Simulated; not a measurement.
# How does a perpendicular field change the gap of a stack? 1T-MgBr2 6 layers, AA; puckered SnS bilayer, AB; and others

A field along the normal shifts the electron levels of the layers of a stack against each other, which can narrow the gap. How much does it do so in these stacks?

How it was computed: unnamed code, plane waves with PAW datasets (the program's set soft_2), functional as listed. Cell and atoms are relaxed without field and then held; the field is the one outside the slab, along the direction from the lower to the upper layer, with a dipole correction. It raises electron energies on the upper side; 18 Å of vacuum. The vacuum step is the upper level less the lower, without field. Each gap is the smaller of those found on the symmetry path and on the k-mesh.

The runs side by side:

| stack | functional | outer atoms apart (Å) | vacuum step (eV) | gap, no field (eV) | largest field (V/Å) | gap there (eV) | mean slope (eV per V/Å) |
| --- | --- | --- | --- | --- | --- | --- | --- |
| 1T-MgBr2 6 layers, AA | PBE-D3(BJ) | 34.5 | 0.00 | 4.47 | 0.3 | 1.85 | −8.74 |
| 1T-MgI2 3 layers, AA | PBE-D4 | 17.0 | 0.00 | 3.60 | 0.35 | 2.43 | −3.33 |
| 1T-MgI2 3 layers, AA | PBE-D3(BJ) | 17.0 | 0.00 | 3.59 | 0.3 | 2.61 | −3.28 |
| 1T-SnCl2 bilayer, AA | PBE-D3(BJ) | 8.8 | 0.00 | 2.25 | 0.25 | 1.94 | −1.24 |
| H-type MoS2 bilayer, AA' | PBE-D3(BJ) | 9.2 | 0.00 | 1.21 | 0.25 | 1.17 | −0.18 |
| H-type WTe2 bilayer, AA' | PBE-D3(BJ) | 10.5 | 0.00 | 0.97 | 0.3 | 0.92 | −0.17 |
| puckered SnS bilayer, AB | PBE-D3(BJ) | 8.5 | 0.00 | 1.15 | 0.4 | 1.09 | −0.14 |

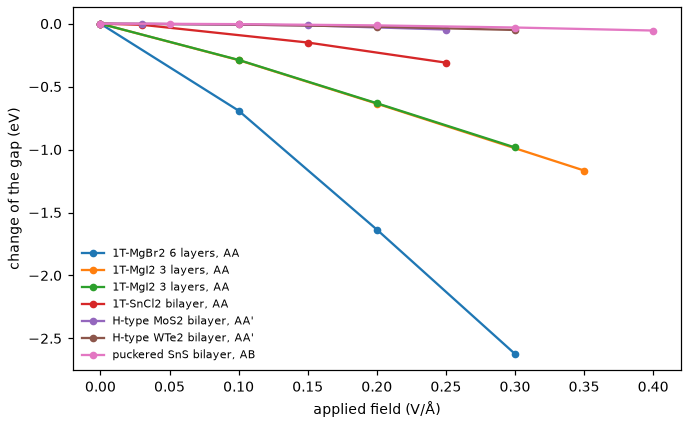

Change of the gap against field.

What this shows: The mean slope runs from −8.74 (1T-MgBr2 6 layers, AA) to −0.14 eV per V/Å (puckered SnS bilayer, AB). The gap changes in every stack. Unscreened, electron energies at the outer atoms would part by the field times their distance, 34.5 eV per V/Å for 1T-MgBr2 6 layers, AA; its mean slope is 25 % of that, as the stack screens the field and band edges need not sit on the outer layers.

**Limits.** The change need not be linear, and the largest fields differ between rows. Functionals are mixed. Spin-orbit coupling is left out; slopes are formed before rounding. Magnetic stacks, RPBE runs, gaps under 0.3 eV, affinities under 2.5 eV (where a strong field can spill charge into the vacuum) and elements from Hg on are not in this series. The table is a selection: not every member that was run is listed.

Measured cost of this study's runs, whether or not they are used above (cutoff 420 eV), on shared hosts:

| run | level | formula | atoms | k-mesh | hardware | runs | wall time |
| --- | --- | --- | --- | --- | --- | --- | --- |
| cell relaxation | PBE-D3(BJ) | MgBr2 | 18 | 12×12×1 | 4 threads of Arm Neoverse V1 | 1 | 8 min |
| SCF, bands and DOS | PBE-D3(BJ) | MgBr2 | 18 | 12×12×1 | 4 threads of Arm Neoverse V1 | 1 | 1.8 min |
| SCF and bands | PBE-D3(BJ) | MgBr2 | 18 | 12×12×1 | 4 threads of Arm Neoverse V1 | 4 | 1.8 to 2 min each |
| cell relaxation | PBE-D4 | MgI2 | 9 | 12×12×1 | 4 threads of Arm Neoverse V1 | 1 | 4.4 min |
| SCF, bands and DOS | PBE-D4 | MgI2 | 9 | 12×12×1 | 4 threads of Arm Neoverse V1 | 2 | 73 to 81 s each |
| SCF and bands | PBE-D4 | MgI2 | 9 | 12×12×1 | 4 threads of Arm Neoverse V1 | 4 | 65 to 66 s each |
| SCF and bands | PBE, spin-orbit | MgI2 | 9 | 12×12×1 | 4 threads of Arm Neoverse V1 | 2 | 7.8 to 10 min each |
| cell relaxation | PBE-D3(BJ) | MgI2; Te2W | 6 to 9 | 12×12×1 | 4 threads of Intel Xeon at 2.50GHz (Skylake/Cascade Lake) | 2 | 2.8 to 8.7 min each |
| SCF, bands and DOS | PBE-D3(BJ) | MgI2; Te2W | 6 to 9 | 12×12×1 to 18×18×1 | 4 threads of Intel Xeon at 2.50GHz (Skylake/Cascade Lake) | 2 | 55 to 92 s each |
| SCF and bands | PBE-D3(BJ) | MgI2; Te2W | 6 to 9 | 12×12×1 to 18×18×1 | 4 threads of Intel Xeon at 2.50GHz (Skylake/Cascade Lake) | 8 | 55 to 96 s each |
| cell relaxation | PBE-D3(BJ) | SnCl2 | 6 | 12×12×1 | 2 threads of Arm Neoverse V1 | 1 | 3.6 min |
| SCF, bands and DOS | PBE-D3(BJ) | SnCl2 | 6 | 18×18×1 | 2 threads of Arm Neoverse V1 | 2 | 61 to 66 s each |
| SCF and bands | PBE-D3(BJ) | SnCl2 | 6 | 18×18×1 | 2 threads of Arm Neoverse V1 | 4 | 48 to 51 s each |
| cell relaxation | PBE-D3(BJ) | MoS2 | 6 | 12×12×1 | 4 threads of Arm Neoverse V2 | 1 | 35 s |
| SCF, bands and DOS | PBE-D3(BJ) | MoS2 | 6 | 18×18×1 | 4 threads of Arm Neoverse V2 | 2 | 21 to 23 s each |
| SCF and bands | PBE-D3(BJ) | MoS2 | 6 | 18×18×1 | 4 threads of Arm Neoverse V2 | 4 | 14 to 15 s each |
| relaxation of atoms | PBE-D3(BJ) | MoS2 | 6 | 12×12×1 | 4 threads of Arm Neoverse V2 | 2 | 12 s each |
| SCF and bands | PBE, spin-orbit | MoS2 | 6 | 12×12×1 | 4 threads of Arm Neoverse V2 | 2 | 56 to 60 s each |
| cell relaxation | PBE-D3(BJ) | SnS | 8 | 8×8×1 | 4 threads of Intel Xeon Platinum 8488C (Sapphire Rapids) | 1 | 3.1 min |
| SCF, bands and DOS | PBE-D3(BJ) | SnS | 8 | 10×12×1 | 4 threads of Intel Xeon Platinum 8488C (Sapphire Rapids) | 1 | 48 s |
| SCF and bands | PBE-D3(BJ) | SnS | 8 | 10×12×1 | 4 threads of Intel Xeon Platinum 8488C (Sapphire Rapids) | 10 | 32 to 42 s each |
